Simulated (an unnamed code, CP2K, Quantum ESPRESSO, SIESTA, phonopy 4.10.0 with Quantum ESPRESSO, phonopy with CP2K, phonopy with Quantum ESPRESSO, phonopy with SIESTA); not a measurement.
# SiPb (Fm-3m): frozen phonons in the unit cell

Aim: the zone-centre modes of SiPb (Fm-3m) from the forces on displaced atoms, in more than one program.

Method: DFT PBE, scalar-relativistic, plane waves, JTH PAW pseudopotentials (first level), in Quantum ESPRESSO 7.5.

The structure was built from a prototype and need not be the compound's stable phase.

**1. The structure**

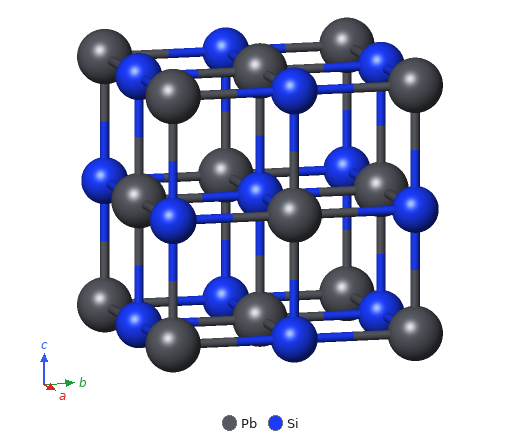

The cell as given, slightly off an axis (lead dark grey, silicon blue). This picture shows the conventional cell, with its axes. Some periodic images of atoms are drawn too.

**2. A first look**

A cheap run with smearing and empty bands tells whether the crystal has a gap, which sets the smearing width and the k meshes later on.

This step: DFT PBE, scalar-relativistic, plane waves, PAW; PAW set soft_1 (unnamed code).

input.yaml reads:

```yaml
crystal:
  lattice:
    - [0.0, 2.725, 2.725]
    - [2.725, 0.0, 2.725]
    - [2.725, 2.725, 0.0]
  atoms:
    - { symbol: Pb, position: [0.0, 0.0, 0.0] }
    - { symbol: Si, position: [0.5, 0.5, 0.5] }
kpoints:
  mp_grid: { grid: [6, 6, 6] }
hamiltonian:
  xc: pbe
  pseudopotentials: { kind: paw, paw: { folder: soft_1 } }
scf:
  occupations: { method: gaussian, width: 0.1 }
output:
  forces: true
  stress: true
  eigenvalues: true
```

Run with:

```sh
$ dft run input.yaml --threads 4 --pin off --max-ram 9216MiB --backend cpu --events-out ev --progress --plain --runs-dir out
```

Numbers of over 12 decimals in the logs are rounded to 6 here.

Output:

```text
Engine: dft, aarch64-unknown-linux-gnu
Pseudopotentials: kind: paw
Pseudopotential: Pb, paw, valence charge 14, recommended cutoff 420 eV (normal), soft_1/Pb.paw
Pseudopotential: Si, paw, valence charge 4, recommended cutoff 420 eV (normal), soft_1/Si.paw
Functional definition: PBE
  parameter kappa = 0.804
  parameter beta = 0.066725
  exchange = pbe_x(kappa = kappa, mu = beta*pi^2/3)
  correlation = pbe_c(beta = beta)
Crystal: 2 atoms, lattice volume = 40.470 Å³
Basis set: ecut = 420 eV, 749 PW (Γ), exchange–correlation on 54×54×54 points (8 copies of the dense FFT grid, shifted against one another)
Bands: 13, of which v1, the nominal top of the filled ones, is band 9 counted from 1 (8 counted from 0)
Symmetry: 48 space group operations
Space group: Fm-3m (ITA 225), of the structure as read, at distance tolerance 3.4e-5 Å
k-points: 16 of 216
Non-local potential: Pb, projectors of the file, l = 0: 2, l = 1: 2, l = 2: 2, l = 3: 1
[...]
E_aug_tail   = 0.000034  (compensation charges beyond the density's cutoff)
  E_ewald      = -1445.302778
  E_smearing   = -0.005459  (= −TS)
  E_closure    = 0.000000  (closes the sum)
  Σ components = -12543.045220   (vs F -12543.045220, Δ=0.00e0)
--- Forces (eV/Å), atoms counted from 1 ---
  atom   1  Pb    -0.00000000     0.00000000     0.00000000
  atom   2  Si    -0.00000000    -0.00000000    -0.00000000
  max |Σ_I F_I| component: 4.18e-31 eV/Å
--- Stress (GPa, compression-positive) ---
       19.069276       0.000000      -0.000000
        0.000000      19.069276      -0.000000
        0.000000       0.000000      19.069276
  P = ⅓ Tr σ = 19.0693 GPa (190.693 kbar)
--- Band table (eV; the first three rows and the last of 16) ---
  k-point 0: bands = [... 5 lower, -1.1245, 12.3779, 12.3779, 12.3779, 12.9850, 18.6082, 18.6082, 18.6082]
  k-point 1: bands = [... 5 lower, -0.6868, 9.2554, 12.4571, 12.4571, 14.8587, 17.2931, 17.4009, 17.4009]
  k-point 2: bands = [... 5 lower, 0.6260, 5.8204, 12.8204, 12.8204, 14.9044, 15.2361, 15.2361, 16.2683]
  k-point 15: bands = [... 5 lower, 3.5228, 5.7968, 6.7879, 8.2934, 12.9025, 16.9153, 18.1333, 20.5481]
[key lines of the parts left out:]
SCF converged after 7 iterations
Free energy (F): -12543.045220 eV
Fermi energy:    12.445803 eV
```

Wall time 0.33 s (4 threads of Arm Neoverse V2, shared host); peak memory 0.27 GiB; 0.86 s of CPU time.

Worked out from the results:

```
pressure          : 19.07 GPa
volume per atom   : 20.23 Å³
gap on the k-mesh : 0 eV
```

No gap opens on this mesh, so smearing is kept; the start stands at 19 GPa.

**3. Relaxing the cell, Quantum ESPRESSO PBE**

A level has its own equilibrium cell, which is sought here; levels that aren't relaxed below take the first one's cell. Plane waves with JTH PAW potentials: the basis doesn't move with the atoms and converges with the cutoff.

This step: DFT PBE, scalar-relativistic, plane waves, JTH PAW pseudopotentials (Quantum ESPRESSO 7.5).

relax.py reads:

```python
import os
import numpy as np
from ase.io import read, write
from ase.calculators.espresso import Espresso, EspressoProfile
from ase.constraints import FixSymmetry
from ase.optimize import BFGS
from ase.filters import FrechetCellFilter

def calculator(label):
    return Espresso(profile=EspressoProfile(command='mpirun -n 4 pw.x -nk 4', pseudo_dir=os.path.abspath('pseudo')), directory=label,
                    pseudopotentials={'Pb': 'Pb.upf', 'Si': 'Si.upf'}, kpts=(14, 14, 14),
                    input_data=dict(ecutwfc=54.0, ecutrho=270.0, occupations='smearing', smearing='fd', degauss=0.00735, conv_thr=1e-10,
                                    mixing_beta=0.7, electron_maxstep=200, tprnfor=True, tstress=True, disk_io='none'))

atoms = read('POSCAR')
atoms.set_constraint(FixSymmetry(atoms, symprec=1e-3))
atoms.calc = calculator('relax')
opt = BFGS(FrechetCellFilter(atoms), trajectory='relax.traj')
if not opt.run(fmax=0.002, steps=80):
    raise RuntimeError('relaxation not converged')
print('cell', atoms.cell.cellpar().round(4), 'volume per atom', round(atoms.get_volume() / len(atoms), 4))
```

POSCAR reads:

```
Pb Si
 1.0000000000000000
     0.0000000000000000    2.7250000000000001    2.7250000000000001
     2.7250000000000001    0.0000000000000000    2.7250000000000001
     2.7250000000000001    2.7250000000000001    0.0000000000000000
 Pb  Si 
   1   1
Direct
  0.0000000000000000  0.0000000000000000 -0.0000000000000000
  0.5000000000000000  0.5000000000000000  0.4999999999999999
```

Run with:

```sh
$ python relax.py
```

Output:

```text
[clock times left out]
Step          Energy          fmax
BFGS:    0   -12478.696779        2.371133
BFGS:    1   -12478.906874        1.690965
BFGS:    2   -12479.164665        0.333950
BFGS:    3   -12479.179672        0.063627
BFGS:    4   -12479.180815        0.003503
BFGS:    5   -12479.180866        0.000323
cell [ 4.1414  4.1414  4.1414 60.     60.     60.    ] volume per atom 25.1124
```

Relaxation path:

| step | energy less that of the first step (eV) | volume (Å³) |
| --- | --- | --- |
| 1 | 0.0000 | 40.47 |
| 2 | -0.2101 | 42.58 |
| 3 | -0.4679 | 48.31 |
| 4 | -0.4829 | 49.84 |
| 5 | -0.4840 | 50.20 |
| 6 | -0.4841 | 50.22 |

| conventional cell, symmetrised | before | after | change |
| --- | --- | --- | --- |
| a (Å) | 5.450 | 5.857 | +7.5 % |
| b (Å) | 5.450 | 5.857 | +7.5 % |
| c (Å) | 5.450 | 5.857 | +7.5 % |
| volume (Å³/atom) | 20.23 | 25.11 | +24.1 % |

Final coordinates:

```xyz
2
Lattice="0.0000 2.9284 2.9284 2.9284 0.0000 2.9284 2.9284 2.9284 0.0000" Properties=species:S:1:pos:R:3 pbc="T T T"
Pb    0.0000    0.0000    0.0000
Si    2.9284    2.9284    2.9284
```

Worked out from the results:

| Item | Value |
| --- | --- |
| volume per atom | 25.11 Å³ |

The cutoff is raised for this step, since the stress converges more slowly than the forces and a low one would shrink the cell.

**4. Displaced cells, Quantum ESPRESSO PBE (own cell)**

At the zone centre all cells move alike, so single atoms of the unit cell are moved, by 0.02 Å along the few directions that symmetry leaves unlike.

forces.py reads:

```python
import os
import numpy as np
from ase.io import read, write
from ase.calculators.espresso import Espresso, EspressoProfile
from glob import glob

def calculator(label):
    return Espresso(profile=EspressoProfile(command='mpirun -n 4 pw.x -nk 4', pseudo_dir=os.path.abspath('pseudo')), directory=label,
                    pseudopotentials={'Pb': 'Pb.upf', 'Si': 'Si.upf'}, kpts=(14, 14, 14),
                    input_data=dict(ecutwfc=40.0, ecutrho=200.0, occupations='smearing', smearing='fd', degauss=0.00735, conv_thr=1e-10,
                                    mixing_beta=0.7, electron_maxstep=200, tprnfor=True, tstress=False, disk_io='none'))

forces = []
for name in sorted(glob('POSCAR-*')):
    atoms = read(name, format='vasp')
    atoms.calc = calculator(name.replace('POSCAR', 'disp'))
    forces.append(atoms.get_forces())
    print(name, 'energy', round(atoms.get_potential_energy(), 6), 'eV  largest force', round(float(abs(forces[-1]).max()), 5), 'eV/A', flush=True)
np.save('forces.npy', np.array(forces))
```

POSCAR reads:

```
Pb Si
 1.0000000000000000
     0.0000000000000000    2.9283944999999978    2.9283944999999973
     2.9283944999999991    0.0000000000000000    2.9283944999999982
     2.9283944999999991    2.9283944999999982    0.0000000000000000
 Pb  Si 
   1   1
Direct
  0.0000000000000000  0.0000000000000000 -0.0000000000000000
  0.5000000000000000  0.5000000000000001  0.4999999999999999
```

displace.py reads:

```python
import phonopy
from phonopy.interface.calculator import read_crystal_structure, write_supercells_with_displacements

cell, info = read_crystal_structure('POSCAR', interface_mode='vasp')
ph = phonopy.Phonopy(cell, supercell_matrix=[1, 1, 1], primitive_matrix='P')
ph.generate_displacements(distance=0.02)
write_supercells_with_displacements('vasp', ph.supercell, ph.supercells_with_displacements)
ph.save('phonopy_disp.yaml')
print(len(ph.supercells_with_displacements), 'displaced supercells of', len(ph.supercell), 'atoms')
```

Run with:

```sh
$ python displace.py
$ python forces.py
```

Output:

```text
POSCAR-001 energy -12479.160132 eV  largest force 0.03755 eV/A
POSCAR-002 energy -12479.160141 eV  largest force 0.03686 eV/A
```

The largest force component is 0.038 eV/Å. The forces are taken at 40 Ry, well under the cutoff of the relaxation, so they carry a larger basis error.

**5. From forces to phonons, Quantum ESPRESSO PBE (own cell)**

Forces over shifts give the constants, symmetry fills in the rest, and the drift of the forces is removed so that the acoustic modes vanish at Γ.

phonons.py reads:

```python
import numpy as np
import phonopy

ph = phonopy.load('phonopy_disp.yaml', produce_fc=False, is_nac=False)
f = np.load('forces.npy')
ph.forces = f - f.mean(axis=1, keepdims=True)
ph.produce_force_constants()
ph.symmetrize_force_constants()
ph.run_qpoints([[0, 0, 0]])
print('THz', np.round(ph.qpoints.frequencies[0], 3))
ph.set_irreps([0, 0, 0], degeneracy_tolerance=0.05)
ph.show_irreps()
```

Run with:

```sh
$ python phonons.py
```

Output:

```text
THz [-0.     0.     0.     5.099  5.099  5.099]

-------------------------------
  Irreducible representations
-------------------------------
q-point: [0. 0. 0.]
Point group: m-3m
Point group at q-point: m-3m

Original rotation matrices:

     1         2         3         4         5         6
 --------  --------  --------  --------  --------  --------
  1  0  0  -1  0  0   1  1  1  -1 -1 -1   0  1  0   0 -1  0
  0  1  0   0 -1  0   0  0 -1   0  0  1   1  0  0  -1  0  0
  0  0  1   0  0 -1  -1  0  0   1  0  0  -1 -1 -1   1  1  1

     7         8         9        10        11        12
 --------  --------  --------  --------  --------  --------
  0  0 -1   0  0  1  -1 -1 -1   1  1  1   0 -1  0   0  1  0
  1  1  1  -1 -1 -1   0  0  1   0  0 -1  -1  0  0   1  0  0
  0 -1  0   0  1  0   0  1  0   0 -1  0   0  0 -1   0  0  1

    13        14        15        16        17        18
 --------  --------  --------  --------  --------  --------
  0  0  1   0  0 -1  -1  0  0   1  0  0   0  0  1   0  0 -1
 -1 -1 -1   1  1  1   0 -1  0   0  1  0   1  0  0  -1  0  0
  1  0  0  -1  0  0   1  1  1  -1 -1 -1   0  1  0   0 -1  0

    19        20        21        22        23        24
 --------  --------  --------  --------  --------  --------
 -1  0  0   1  0  0  -1 -1 -1   1  1  1   0 -1  0   0  1  0
  1  1  1  -1 -1 -1   0  1  0   0 -1  0   0  0 -1   0  0  1
  0  0 -1   0  0  1   1  0  0  -1  0  0   1  1  1  -1 -1 -1

    25        26        27        28        29        30
 --------  --------  --------  --------  --------  --------
  0  1  0   0 -1  0   0  0 -1   0  0  1   1  0  0  -1  0  0
 -1 -1 -1   1  1  1   0 -1  0   0  1  0   0  0  1   0  0 -1
  0  0  1   0  0 -1  -1  0  0   1  0  0  -1 -1 -1   1  1  1

    31        32        33        34        35        36
 --------  --------  --------  --------  --------  --------
  1  1  1  -1 -1 -1   0  1  0   0 -1  0   0  0 -1   0  0  1
[...]
37        38        39        40        41        42
 --------  --------  --------  --------  --------  --------
[...]
43        44        45        46        47        48
 --------  --------  --------  --------  --------  --------
[...]
Transformation matrix:

 0.000  0.500  0.500
 0.500  0.000  0.500
 0.500  0.500  0.000

Rotation matrices after transformation matrix:

     E         i        C4        S4       C4^2       sgh
 --------  --------  --------  --------  --------  --------
[...]
C4        S4       C4^2       sgh       C2        sgd
 --------  --------  --------  --------  --------  --------
[...]
C4^2       sgh       C2        sgd       C3        S6
 --------  --------  --------  --------  --------  --------
[...]
C2        sgd       C3        S6        C4        S4
 --------  --------  --------  --------  --------  --------
[...]
C3        S6        C2        sgd       C3        S6
 --------  --------  --------  --------  --------  --------
[...]
C4        S4        C3        S6        C4        S4
 --------  --------  --------  --------  --------  --------
[...]
0  1  0   0 -1  0   0  0  1   0  0 -1   0  0  1   0  0 -1
  1  0  0  -1  0  0   1  0  0  -1  0  0   0 -1  0   0  1  0

    C3        S6        C2        sgd       C3        S6
 --------  --------  --------  --------  --------  --------
  0 -1  0   0  1  0  -1  0  0   1  0  0   0 -1  0   0  1  0
  0  0  1   0  0 -1   0  0  1   0  0 -1   0  0 -1   0  0  1
 -1  0  0   1  0  0   0  1  0   0 -1  0   1  0  0  -1  0  0

    C2        sgd       C3        S6        C4        S4
 --------  --------  --------  --------  --------  --------
 -1  0  0   1  0  0   0  1  0   0 -1  0   1  0  0  -1  0  0
  0  0 -1   0  0  1   0  0 -1   0  0  1   0  0 -1   0  0  1
  0 -1  0   0  1  0  -1  0  0   1  0  0   0  1  0   0 -1  0

Character table:

  1 (  -0.000): T1u
    ( 3,   0.0) ( 3, 180.0) ( 1,   0.0) ( 1, 180.0) ( 1, 180.0) ( 1,   0.0)
    ( 1,   0.0) ( 1, 180.0) ( 1, 180.0) ( 1,   0.0) ( 1, 180.0) ( 1,   0.0)
    ( 1, 180.0) ( 1,   0.0) ( 1, 180.0) ( 1,   0.0) ( 0,   0.0) ( 0,   0.0)
    ( 1, 180.0) ( 1,   0.0) ( 0,   0.0) ( 0,   0.0) ( 1,   0.0) ( 1, 180.0)
    ( 0,   0.0) ( 0,   0.0) ( 1, 180.0) ( 1,   0.0) ( 0,   0.0) ( 0,   0.0)
    ( 1,   0.0) ( 1, 180.0) ( 0,   0.0) ( 0,   0.0) ( 1,   0.0) ( 1, 180.0)
    ( 0,   0.0) ( 0,   0.0) ( 1, 180.0) ( 1,   0.0) ( 0,   0.0) ( 0,   0.0)
    ( 1, 180.0) ( 1,   0.0) ( 0,   0.0) ( 0,   0.0) ( 1,   0.0) ( 1, 180.0)

  4 (   5.099): T1u
    ( 3,   0.0) ( 3, 180.0) ( 1,   0.0) ( 1, 180.0) ( 1, 180.0) ( 1,   0.0)
    ( 1,   0.0) ( 1, 180.0) ( 1, 180.0) ( 1,   0.0) ( 1, 180.0) ( 1,   0.0)
    ( 1, 180.0) ( 1,   0.0) ( 1, 180.0) ( 1,   0.0) ( 0,   0.0) ( 0,   0.0)
    ( 1, 180.0) ( 1,   0.0) ( 0,   0.0) ( 0,   0.0) ( 1,   0.0) ( 1, 180.0)
    ( 0,   0.0) ( 0,   0.0) ( 1, 180.0) ( 1,   0.0) ( 0,   0.0) ( 0,   0.0)
    ( 1,   0.0) ( 1, 180.0) ( 0,   0.0) ( 0,   0.0) ( 1,   0.0) ( 1, 180.0)
    ( 0,   0.0) ( 0,   0.0) ( 1, 180.0) ( 1,   0.0) ( 0,   0.0) ( 0,   0.0)
    ( 1, 180.0) ( 1,   0.0) ( 0,   0.0) ( 0,   0.0) ( 1,   0.0) ( 1, 180.0)
```

Numbers from this step:

```yaml
highest_optical_zone_centre_mode_no_lo_to_term: 170.1 cm⁻¹
lowest_optical_zone_centre_mode: 170.1 cm⁻¹
```

No LO-TO term; unit eigenvectors of the mass-weighted matrix. The modes at Γ (shares of kinetic energy by element, %):

| mode | frequency (cm⁻¹) | symmetry | Pb % | Si % |
| --- | --- | --- | --- | --- |
| 1 | 0.0 | T1u | 88 | 12 |
| 2 | 0.0 | T1u | 88 | 12 |
| 3 | 0.0 | T1u | 88 | 12 |
| 4 | 170.1 | T1u | 12 | 88 |
| 5 | 170.1 | T1u | 12 | 88 |
| 6 | 170.1 | T1u | 12 | 88 |

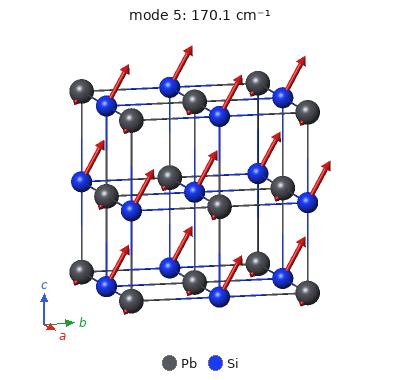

Displacement patterns of mode 5 at Γ; arrows are exaggerated. Some periodic images of atoms are drawn too.

The lowest optical mode at Γ lies at 170 cm⁻¹.

**6. Relaxing the cell, CP2K PBE DZVP-MOLOPT-SR-GTH**

A level has its own equilibrium cell, which is sought here; levels that aren't relaxed below take the first one's cell. Gaussian orbitals (DZVP-MOLOPT-SR-GTH) carry the states and a plane-wave grid the density; both limit the forces.

This step: DFT PBE, Gaussian and plane waves, DZVP-MOLOPT-SR-GTH basis, GTH pseudopotentials (CP2K 2026.2).

relax.py reads:

```python
import os
import numpy as np
from ase.io import read, write
from ase.units import Rydberg
from ase.calculators.cp2k import CP2K
from ase.constraints import FixSymmetry
from ase.optimize import BFGS
from ase.filters import FrechetCellFilter

INP = '''&FORCE_EVAL
 &DFT
  &XC
   &XC_FUNCTIONAL PBE
   &END
  &END
  &MGRID
   REL_CUTOFF 60
  &END
  &QS
   EPS_DEFAULT 1E-12
  &END
  &KPOINTS
   SCHEME MONKHORST-PACK 12 12 12
   GAMMA_CENTERED T
  &END
  &SCF
   EPS_SCF 2E-8
   SCF_GUESS ATOMIC
   ADDED_MOS 8
   &DIAGONALIZATION
   &END
   &MIXING
    METHOD BROYDEN_MIXING
    ALPHA 0.2
    NBUFFER 10
   &END
   &SMEAR
    METHOD FERMI_DIRAC
    ELECTRONIC_TEMPERATURE 1160
   &END
  &END
 &END
&END'''

def calculator(label):
    return CP2K(command='mpirun -n 4 cp2k.psmp -s', label=label, xc=None, basis_set='DZVP-MOLOPT-SR-GTH', basis_set_file='BASIS_MOLOPT',
                potential_file='GTH_POTENTIALS', pseudo_potential='GTH-PBE', cutoff=800 * Rydberg, max_scf=200,
                stress_tensor=True, print_level='MEDIUM', inp=INP)

atoms = read('POSCAR')
atoms.set_constraint(FixSymmetry(atoms, symprec=1e-3))
atoms.calc = calculator('relax')
opt = BFGS(FrechetCellFilter(atoms), trajectory='relax.traj')
if not opt.run(fmax=0.002, steps=80):
    raise RuntimeError('relaxation not converged')
print('cell', atoms.cell.cellpar().round(4), 'volume per atom', round(atoms.get_volume() / len(atoms), 4))
```

POSCAR is that of step 4.

Run with:

```sh
$ python relax.py
```

Output:

```text
[clock times left out]
Step          Energy          fmax
BFGS:    0     -203.279860        0.062995
BFGS:    1     -203.280015        0.051692
BFGS:    2     -203.280337        0.000518
cell [ 4.1518  4.1518  4.1518 60.     60.     60.    ] volume per atom 25.3021
```

Step by step:

| step | energy less that of the first step (eV) | volume (Å³) |
| --- | --- | --- |
| 1 | 0.0000 | 50.22 |
| 2 | -0.0002 | 50.29 |
| 3 | -0.0005 | 50.60 |

| conventional cell, symmetrised | before | after | change |
| --- | --- | --- | --- |
| a (Å) | 5.857 | 5.871 | +0.3 % |
| b (Å) | 5.857 | 5.871 | +0.3 % |
| c (Å) | 5.857 | 5.871 | +0.3 % |
| volume (Å³/atom) | 25.11 | 25.30 | +0.8 % |

The relaxed structure:

```cif
data_structure
_symmetry_space_group_name_H-M 'P 1'
_symmetry_Int_Tables_number 1
_cell_length_a 4.1518
_cell_length_b 4.1518
_cell_length_c 4.1518
_cell_angle_alpha 60.000
_cell_angle_beta 60.000
_cell_angle_gamma 60.000
_cell_volume 50.60
loop_
_atom_site_label
_atom_site_type_symbol
_atom_site_fract_x
_atom_site_fract_y
_atom_site_fract_z
_atom_site_occupancy
Pb1 Pb 0.00000 0.00000 0.00000 1
Si2 Si 0.50000 0.50000 0.50000 1
```

Worked out from the results:

```yaml
volume_per_atom: 25.30 Å³
```

Its volume is 0.8 % above that of the first level.

**7. Displaced cells, CP2K PBE DZVP-MOLOPT-SR-GTH (own cell)**

forces.py reads:

```python
import os
import numpy as np
from ase.io import read, write
from ase.units import Rydberg
from ase.calculators.cp2k import CP2K
from glob import glob

INP = '''&FORCE_EVAL
 &DFT
  &XC
   &XC_FUNCTIONAL PBE
   &END
  &END
  &MGRID
   REL_CUTOFF 60
  &END
  &QS
   EPS_DEFAULT 1E-12
  &END
  &KPOINTS
   SCHEME MONKHORST-PACK 12 12 12
   GAMMA_CENTERED T
  &END
  &SCF
   EPS_SCF 2E-8
   SCF_GUESS ATOMIC
   ADDED_MOS 8
   &DIAGONALIZATION
   &END
   &MIXING
    METHOD BROYDEN_MIXING
    ALPHA 0.2
    NBUFFER 10
   &END
   &SMEAR
    METHOD FERMI_DIRAC
    ELECTRONIC_TEMPERATURE 1160
   &END
  &END
 &END
&END'''

def calculator(label):
    return CP2K(command='mpirun -n 4 cp2k.psmp -s', label=label, xc=None, basis_set='DZVP-MOLOPT-SR-GTH', basis_set_file='BASIS_MOLOPT',
                potential_file='GTH_POTENTIALS', pseudo_potential='GTH-PBE', cutoff=800 * Rydberg, max_scf=200,
                stress_tensor=False, print_level='MEDIUM', inp=INP)

forces = []
for name in sorted(glob('POSCAR-*')):
    atoms = read(name, format='vasp')
    atoms.calc = calculator(name.replace('POSCAR', 'disp'))
    forces.append(atoms.get_forces())
    print(name, 'energy', round(atoms.get_potential_energy(), 6), 'eV  largest force', round(float(abs(forces[-1]).max()), 5), 'eV/A', flush=True)
    atoms.calc.close()
np.save('forces.npy', np.array(forces))
```

POSCAR reads:

```
Pb Si
 1.0000000000000000
     0.0000000000000000    2.9357475000000002    2.9357475000000011
     2.9357475000000015    0.0000000000000000    2.9357475000000002
     2.9357475000000015    2.9357475000000002    0.0000000000000000
 Pb  Si 
   1   1
Direct
  0.0000000000000000  0.0000000000000000  0.0000000000000000
  0.4999999999999999  0.5000000000000001  0.4999999999999999
```

displace.py is that of step 4.

Run with:

```sh
$ python displace.py
$ python forces.py
```

Output:

```text
POSCAR-001 energy -203.279839 eV  largest force 0.0352 eV/A
POSCAR-002 energy -203.279839 eV  largest force 0.0352 eV/A
```

Worked out from the results:

| Property | Result |
| --- | --- |
| net force left over, by displaced cell | 1.00e-5, 0 eV/Å |

The largest force component is 0.035 eV/Å.

(Part 1 of 2 ends here.)

[Host names and launcher messages were left out of these logs when they were recorded.]

[Logs are printed without paths, hosts, clocks, repeated set-up lines and the standing remarks that a program may print on its own settings, such as how far it seeks lower states.]

[Hosts, paths, dates, database ids (printed as entryN), source tags and the programs' standing remarks are cut or masked in the printed files.]
